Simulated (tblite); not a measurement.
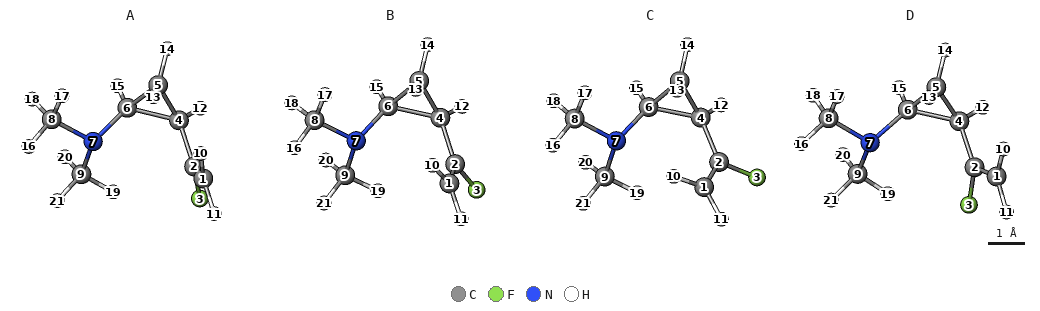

4 geometries from one relaxation of C7H12FN, in shuffled order. Style: ball-and-stick. Shown at a tilt.

These are results of GFN2-xTB geometry optimisation, gas phase in tblite, not measurements. 

### Put them in the order of the run, from the start to the converged end.

D, A, B, C. They are steps 0, 41, 63, 117, at +5.89 kcal/mol, +1.68 kcal/mol, +0.76 kcal/mol relative to the last. H10 moves most after the best rigid fit: 2.17 Å. By element the largest moves are H 2.17 Å, F 1.57 Å, C 1.00 Å, N 0.22 Å. Near-neighbour distances that change, for instance: C6–N7 1.477 → 1.430 Å, C1–C2 1.344 → 1.321 Å, N7–C9 1.469 → 1.449 Å, C4–C5 1.488 → 1.507 Å. Bond angles that change, for instance: F3–C2–C4 117.6° → 111.7°, C1–C2–F3 115.3° → 118.9°, C4–C6–N7 122.4° → 119.1°. Groups turn about C2–C4 by about 75°. Over 117 geometry steps the energy falls by 5.89 kcal/mol. The run took 1.6 s on 1 thread of AMD EPYC 7R43 64-Core Processor (shared host).
